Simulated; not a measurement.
# Neighbours in ScBi, shell by shell

ScBi (space group F4̄3m, No. 216); a = 6.639 Å. The picture shows the structure after relaxing cell and atoms with PBEsol.

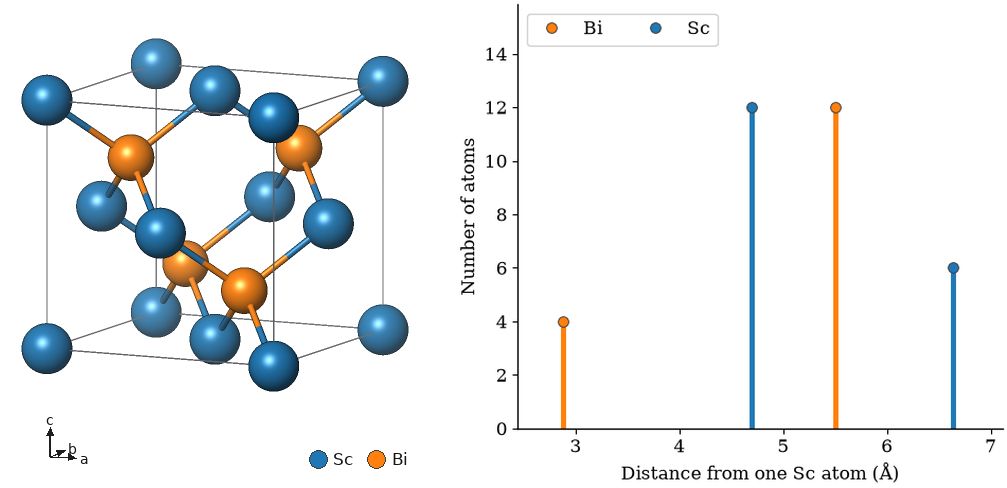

Counting outward from one Sc, the atoms come in shells: 4 Bi at 2.87 Å, 12 Sc at 4.69 Å, 12 Bi at 5.51 Å and 6 Sc at 6.64 Å. These are the distances at which a pair distribution function of the crystal peaks. The nearest other Sc atoms lie 4.69 Å away, 1.63 times as far as the first shell.

| distance (Å) | element | atoms |
| --- | --- | --- |
| 2.875 | Bi | 4 |
| 4.695 | Sc | 12 |
| 5.505 | Bi | 12 |
| 6.639 | Sc | 6 |

This arrangement was built for the calculation; it isn't taken from a measured crystal.

Measured cost: 5.9 s on 4 threads of Arm Neoverse V2, shared host (cell relaxation, PBEsol, ScBi, 2 atoms, k-mesh 8×8×8, cutoff 1061.2 eV).
